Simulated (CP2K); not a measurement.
# CH7BSi2 (SMILES [SiH3]C1B[SiH2]1): GFN2-xTB

Aim: the vertical ionisation energy of CH7BSi2 at GFN2-xTB, from 2 runs. 

The results are computed with CP2K 2026.2.

6 further runs of the same task are left out: 6 set aside as unsound or not needed.

### Step 1. The molecule

CH7BSi2: 11 atoms, total charge 0, spin state singlet. As SMILES, `[SiH3]C1B[SiH2]1`. The coordinates come from a GFN2-xTB relaxation.

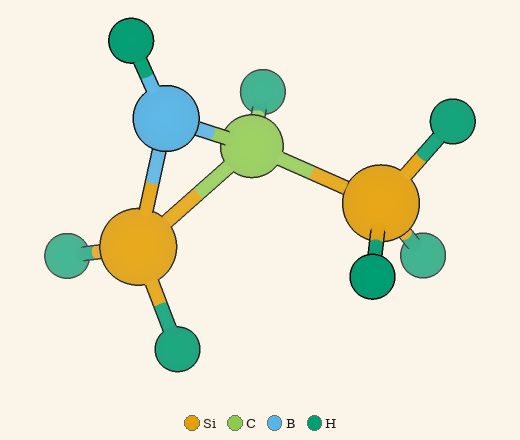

The structure, seen from a chosen angle (silicon amber, carbon green, boron blue, hydrogen teal).

### Step 2. Energy and forces at GFN2-xTB

File molecule.pdb:

```
HETATM    1 Si   MOL A   1      -1.129   1.061  -0.498  1.00  0.00          SI
HETATM    2 C    MOL A   1      -0.349  -0.410   0.376  1.00  0.00           C
HETATM    3 B    MOL A   1       0.752  -0.373   1.445  1.00  0.00           B
HETATM    4 Si   MOL A   1       1.489  -0.792  -0.255  1.00  0.00          SI
HETATM    5 H    MOL A   1      -1.716   0.636  -1.774  1.00  0.00           H
HETATM    6 H    MOL A   1      -2.198   1.628   0.338  1.00  0.00           H
HETATM    7 H    MOL A   1      -0.130   2.107  -0.741  1.00  0.00           H
HETATM    8 H    MOL A   1      -1.136  -1.149   0.539  1.00  0.00           H
HETATM    9 H    MOL A   1       0.767  -0.623   2.582  1.00  0.00           H
HETATM   10 H    MOL A   1       1.857   0.088  -1.361  1.00  0.00           H
HETATM   11 H    MOL A   1       1.793  -2.173  -0.652  1.00  0.00           H
END
```

File qs.inp:

```
&FORCE_EVAL
    METHOD Quickstep
    &DFT
        &QS
            METHOD XTB
            EPS_DEFAULT 1.0E-10
            &XTB
                GFN_TYPE TBLITE
                &TBLITE
                    METHOD GFN2
                &END TBLITE
                CHECK_ATOMIC_CHARGES F
            &END XTB
        &END QS
        &POISSON
            PERIODIC NONE
            POISSON_SOLVER ANALYTIC
        &END POISSON
        &SCF
            SCF_GUESS ATOMIC
            EPS_SCF 1.0E-06
            MAX_SCF 150
            ADDED_MOS 2
            &DIAGONALIZATION
                ALGORITHM STANDARD
            &END DIAGONALIZATION
            &MIXING
                METHOD DIRECT_P_MIXING
                ALPHA 0.4
            &END MIXING
            &SMEAR ON
                METHOD FERMI_DIRAC
                ELECTRONIC_TEMPERATURE [K] 300
            &END SMEAR
        &END SCF
        &PRINT
            &MOMENTS
                PERIODIC F
                REFERENCE COM
                MAX_MOMENT 1
            &END MOMENTS
            &MO ON
                ENERGIES T
                OCCUPATION_NUMBERS T
                NDIGITS 6
                &EACH
                    QS_SCF 0
                &END EACH
                ADD_LAST NUMERIC
            &END MO
            &HIRSHFELD OFF
            &END HIRSHFELD
        &END PRINT
    &END DFT
    &SUBSYS
        &CELL
            ABC 16.1 16.3 16.4
            PERIODIC NONE
        &END CELL
        &TOPOLOGY
            COORD_FILE_NAME molecule.pdb
            COORD_FILE_FORMAT PDB
            CONN_FILE_FORMAT OFF
            &CENTER_COORDINATES
            &END CENTER_COORDINATES
        &END TOPOLOGY
    &END SUBSYS
    &PRINT
        &FORCES ON
        &END FORCES
    &END PRINT
&END FORCE_EVAL

&GLOBAL
    PROJECT_NAME qs
    RUN_TYPE ENERGY_FORCE
    PRINT_LEVEL MEDIUM
&END GLOBAL
```

Command:

```
$ OMP_NUM_THREADS=1 cp2k.psmp -i qs.inp -o qs.out
```

Output:

```text
CP2K| version string:                                       CP2K version 2026.2
[...]
 GLOBAL| Method name                                                        CP2K
[...]
 GLOBAL| Run type                                                   ENERGY_FORCE
[...]
                             - Atoms:                                         11
[...]
                             - Spherical basis functions:                     33
[...]
 Number of electrons:                                                         22
[...]
  *** SCF run converged in    17 steps ***
[...]
  Fermi energy:                                                -0.28588310249435
[...]
 TB_DIPOLE| Moment [Debye]          1.24486334      -0.06250849       0.32035880
 TB_DIPOLE| Derivative [a.u.]       0.00000000       0.00000000       0.00000000
[...]
 ENERGY| Total FORCE_EVAL ( QS ) energy [hartree]            -10.309650529236420
 FORCES| Atomic forces [hartree/bohr]
 FORCES|   Atom     x               y               z               |f|
 FORCES|      1  2.79833186E-05  2.35866963E-04  2.22772273E-04   3.25643633E-04
 FORCES|      2 -4.80534522E-04 -4.47768044E-04 -1.79671944E-04   6.80949084E-04
 FORCES|      3  1.30052032E-04  8.56307726E-05 -3.78142448E-04   4.08947272E-04
 FORCES|      4 -1.22338778E-05  2.34670444E-04  1.04508765E-04   2.57180806E-04
 FORCES|      5 -3.87831294E-05 -3.13446021E-05 -1.89050909E-04   1.95516908E-04
 FORCES|      6  6.77557913E-05 -6.38184088E-05 -5.82618986E-05   1.09809314E-04
 FORCES|      7 -4.88411703E-05 -3.95312133E-05  5.92189720E-05   8.63427090E-05
 FORCES|      8  3.62358639E-04  3.63608497E-04 -6.87211895E-06   5.13383043E-04
 FORCES|      9 -1.63200291E-05 -1.00143034E-04  5.53987208E-04   5.63202270E-04
 FORCES|     10 -7.12876694E-05 -5.04480192E-05 -1.10897360E-04   1.41156505E-04
 FORCES|     11  7.98506159E-05 -1.86723355E-04 -1.75905405E-05   2.03841014E-04
 FORCES| Sum     9.84997674E-17 -1.35281326E-16 -1.82213728E-17
 FORCES| Total atomic force                                       1.68330805E-16
[...]
```

Run time: 0.89 s. Hardware: 1 thread of Intel Xeon 6975P-C (Granite Rapids), shared host; peak memory 0.18 GiB.

### Step 3. The doublet cation at the same level

molecule.pdb is that of step 2.

File qs.inp:

```
&GLOBAL
  PROJECT_NAME qs
  RUN_TYPE ENERGY_FORCE
  PRINT_LEVEL MEDIUM
&END GLOBAL

&FORCE_EVAL
  METHOD Quickstep
  &DFT
    CHARGE 1
    MULTIPLICITY 2
    UKS T
    &QS
      METHOD XTB
      EPS_DEFAULT 1.0E-10
      &XTB
        GFN_TYPE TBLITE
        &TBLITE
          METHOD GFN2
        &END TBLITE
        CHECK_ATOMIC_CHARGES F
      &END XTB
    &END QS
    &POISSON
      PERIODIC NONE
      POISSON_SOLVER ANALYTIC
    &END POISSON
    &SCF
      SCF_GUESS ATOMIC
      EPS_SCF 1.0E-06
      MAX_SCF 150
      ADDED_MOS 8
      &DIAGONALIZATION
        ALGORITHM STANDARD
      &END DIAGONALIZATION
      &MIXING
        METHOD DIRECT_P_MIXING
        ALPHA 0.4
      &END MIXING
      &SMEAR ON
        METHOD FERMI_DIRAC
        ELECTRONIC_TEMPERATURE [K] 300
      &END SMEAR
    &END SCF
    &PRINT
      &MOMENTS
        PERIODIC F
        REFERENCE COM
        MAX_MOMENT 1
      &END MOMENTS
      &MO ON
        ENERGIES T
        OCCUPATION_NUMBERS T
        NDIGITS 6
        &EACH
          QS_SCF 0
        &END EACH
        ADD_LAST NUMERIC
      &END MO
      &HIRSHFELD OFF
      &END HIRSHFELD
    &END PRINT
  &END DFT
  &SUBSYS
    &CELL
      ABC 16.1 16.3 16.4
      PERIODIC NONE
    &END CELL
    &TOPOLOGY
      COORD_FILE_NAME molecule.pdb
      COORD_FILE_FORMAT PDB
      CONN_FILE_FORMAT OFF
      &CENTER_COORDINATES
      &END CENTER_COORDINATES
    &END TOPOLOGY
  &END SUBSYS
  &PRINT
    &FORCES ON
    &END FORCES
  &END PRINT
&END FORCE_EVAL
```

Command:

```
$ OMP_NUM_THREADS=1 cp2k.psmp qs.inp > qs.out
```

Output:

```text
CP2K| version string:                                       CP2K version 2026.2
[...]
 GLOBAL| Method name                                                        CP2K
[...]
 GLOBAL| Run type                                                   ENERGY_FORCE
[...]
                             - Atoms:                                         11
[...]
                             - Spherical basis functions:                     33
[...]
 Number of electrons:                                                         11
[...]
  *** SCF run converged in    20 steps ***
[...]
  Fermi energy:                                                -0.54743101331503
[...]
 TB_DIPOLE| Moment [Debye]          1.83626001      -1.04448855       0.56199897
 TB_DIPOLE| Derivative [a.u.]       0.00000000       0.00000000       0.00000000
[...]
 ENERGY| Total FORCE_EVAL ( QS ) energy [hartree]             -9.874527563529108
 FORCES| Atomic forces [hartree/bohr]
 FORCES|   Atom     x               y               z               |f|
 FORCES|      1 -1.56272138E-02  2.50620967E-02 -1.65625945E-02   3.38620442E-02
 FORCES|      2  9.18167738E-03 -5.86274857E-04  3.91528364E-02   4.02192929E-02
 FORCES|      3 -3.84700235E-02 -2.05097456E-03  8.31857269E-03   3.94125343E-02
 FORCES|      4  1.93792517E-02 -1.73029716E-02 -3.55419534E-02   4.40247507E-02
 FORCES|      5  3.01135777E-03 -3.42422546E-03  2.46483559E-03   5.18353259E-03
 FORCES|      6  3.00502767E-03 -4.97161058E-03  2.62177678E-03   6.37344621E-03
 FORCES|      7  2.24983082E-03 -2.96261796E-03  1.67635354E-03   4.08031924E-03
 FORCES|      8  6.43215942E-03 -2.22194109E-03 -5.12069829E-03   8.51652793E-03
 FORCES|      9  7.09465164E-03  4.70438447E-03 -3.02343308E-03   9.03362954E-03
 FORCES|     10  2.01734360E-03  2.57856119E-03  2.88496890E-03   4.36367948E-03
 FORCES|     11  1.72593734E-03  1.17557369E-03  3.12933531E-03   3.76212343E-03
 FORCES| Sum     1.99926881E-16 -1.98192157E-16 -1.43114687E-16
 FORCES| Total atomic force                                       3.15804848E-16
[...]
```

It took 0.95 s on 1 thread of Intel Xeon 6975P-C (Granite Rapids), shared host; peak memory 0.18 GiB.

### Step 4. What came out

At GFN2-xTB:

| quantity | value |
| --- | --- |
| singlet CH7BSi2: total energy | -10.30965 Eh |
| singlet CH7BSi2: dipole moment (from atomic charges alone) | 1.29 D |
| singlet CH7BSi2: HOMO energy | -8.93 eV |
| singlet CH7BSi2: LUMO energy | -6.88 eV |
| singlet CH7BSi2: HOMO–LUMO gap | 2.04 eV |
| singlet CH7BSi2: largest force on an atom | 0.035 eV/Å |
| doublet cation: total energy | -9.87453 Eh |
| doublet cation: HOMO energy (highest over α and β) | -15.04 eV |
| doublet cation: LUMO energy (lowest over α and β) | -14.75 eV |
| doublet cation: largest force on an atom | 2.264 eV/Å |
| vertical ionisation energy (to the doublet cation) | 11.840 eV |

In words: The vertical ionisation energy comes to 11.84 eV (273 kcal/mol). xTB total energies overstate such differences by several eV unless an empirical shift is taken off; none is applied here. The dipole (singlet CH7BSi2) comes from point charges on the atoms alone, without atomic dipoles, so it is partial.
